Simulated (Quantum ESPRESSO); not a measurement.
# Zr₂CO₂ and Hf₂CO₂ side by side

Zr₂CO₂ and Hf₂CO₂ in single layers of one structure, both from a PBE calculation by Quantum ESPRESSO. They differ in one element alone, Zr and Hf, which stand in one column of the periodic table. Each panel has its zero at its own valence-band top.

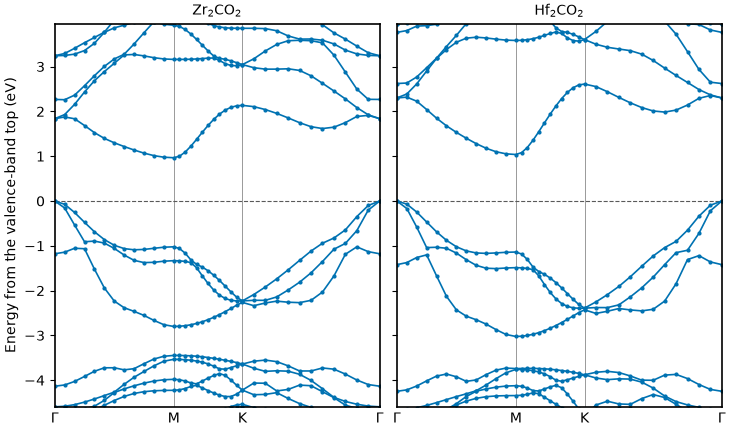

| compound | a (Å) | gap on the path (eV) | kind | valence top | conduction bottom |
| --- | --- | --- | --- | --- | --- |
| Zr₂CO₂ | 3.31 | 0.97 | indirect | Γ | M |
| Hf₂CO₂ | 3.27 | 1.04 | indirect | Γ | M |

From Zr₂CO₂ to Hf₂CO₂ the gap rises, from 0.97 to 1.04 eV. Both gaps are indirect on this path. Spin–orbit coupling is left out, which matters most for the heaviest of them.

Measured cost of this study's runs, whether or not they are used above (Quantum ESPRESSO's pw.x, PBE, 5 atoms, cutoff 40 Ry), on shared hosts:

| run | formula | k-mesh | hardware | wall time |
| --- | --- | --- | --- | --- |
| SCF | Zr2CO2 | 12×12×1 | 4 MPI ranks of AMD EPYC 7R13 (Zen 3) | 15 s |
| bands at fixed density | Zr2CO2 | – | 4 MPI ranks of AMD EPYC 7R13 (Zen 3) | 12 s |
| SCF | Hf2CO2 | 12×12×1 | 4 MPI ranks of Arm Neoverse V1 | 22 s |
| bands at fixed density | Hf2CO2 | – | 4 MPI ranks of Arm Neoverse V1 | 17 s |

Each time is that of one step. Some steps read the files of earlier runs, which need not all be listed here.

[This study's Quantum ESPRESSO runs used version 7.5.]
